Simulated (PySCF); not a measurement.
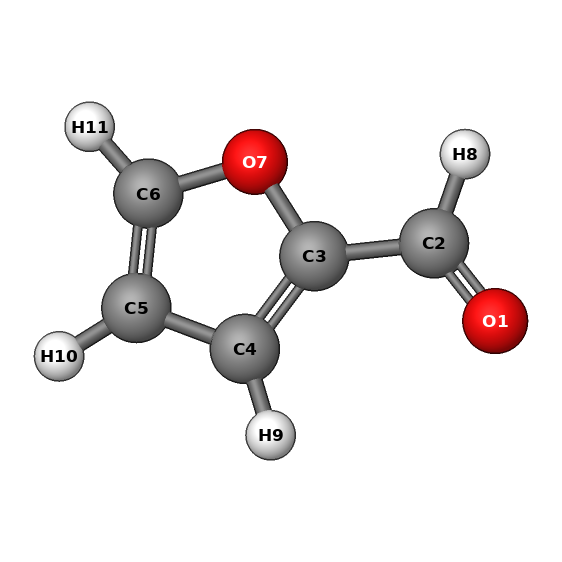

The questions are on isotropic NMR shieldings of the H atoms. The computed structure is the end point of a PBE0-D3(BJ)/def2-SVP optimisation. No frequency run is at hand to confirm it as a minimum. Method: GIAO PBE0/IGLO-III NMR shielding, non-relativistic, gas phase (PySCF 2.14.0).

Which H atom is the most shielded (lowest chemical shift)?

Answer. H10 (24.65 ppm).

Which H atom is the least shielded (highest chemical shift)?

Answer. H8 (21.31 ppm).

How wide is the range of H shifts?

Answer. 3.34 ppm.

Give the isotropic NMR shieldings of the H atoms atom by atom.

| atom | σ (ppm) |
| --- | --- |
| H8 | 21.31 |
| H9 | 23.87 |
| H10 | 24.65 |
| H11 | 23.74 |

The PBE0/IGLO-III NMR shielding run behind this (11 atoms in its input) took 28 s of wall time on one thread (processor not recorded).
